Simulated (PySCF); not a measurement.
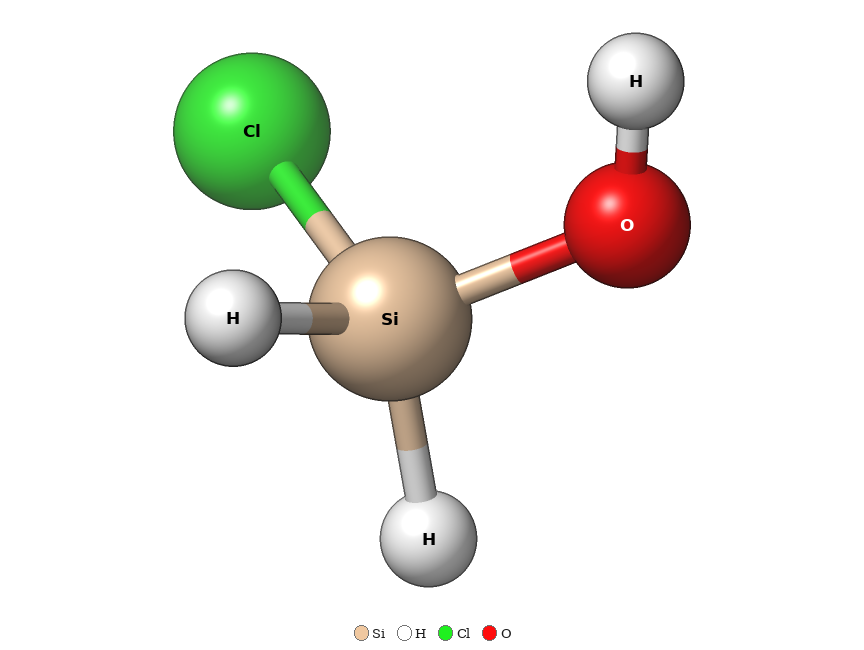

The geometry was computed by an optimisation with PBE0-D4/def2-TZVP. No frequency run is at hand to confirm it as a minimum. Properties computed with RHF-CCSD(T), frozen core/def2-TZVPP, density fitting (PySCF 2.14.0).

Computed properties:

The species is ClH₃OSi.
- T1 diagnostic: 0.010

Timing: the CCSD(T)/def2-TZVPP run behind this (6 atoms in its input) took 93 s of wall time on 4 threads of Arm Neoverse V2. The host was shared with other jobs, which can slow a run.
